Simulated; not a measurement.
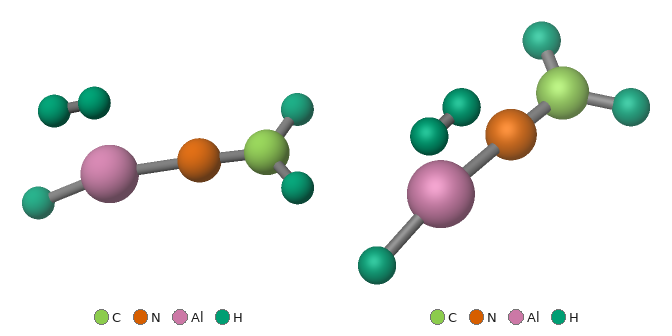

Simulated data, not a measurement (program: the program).

Two views of one molecule.

The species has charge +1 and is a spin singlet.

Question: Give the formula.

Answer: CH₅AlN⁺, 8 atoms: 1 carbon, 5 hydrogen, 1 aluminium and 1 nitrogen. Judged by distances it falls into 2 fragments: CH3AlN, H2.

Question: How many bonds of each kind are drawn?

Answer: 2 C–H, 1 C–N, 1 Al–N, 1 Al–H, 1 H–H. Sticks follow a distance rule.

Question: Give the symmetry (Schoenflies symbol).

Answer: Cs.

Question: How many atoms are distinct by symmetry?

Answer: 7: 1 C, 1 N, 1 Al, 2 H, 1 H, 1 H, 1 H.

The PBE0-D4/def2-TZVP run behind this (8 atoms in its input) took 15 s on 2 threads of Intel Xeon Platinum 8488C. The host was shared with other jobs. The program was a development build.
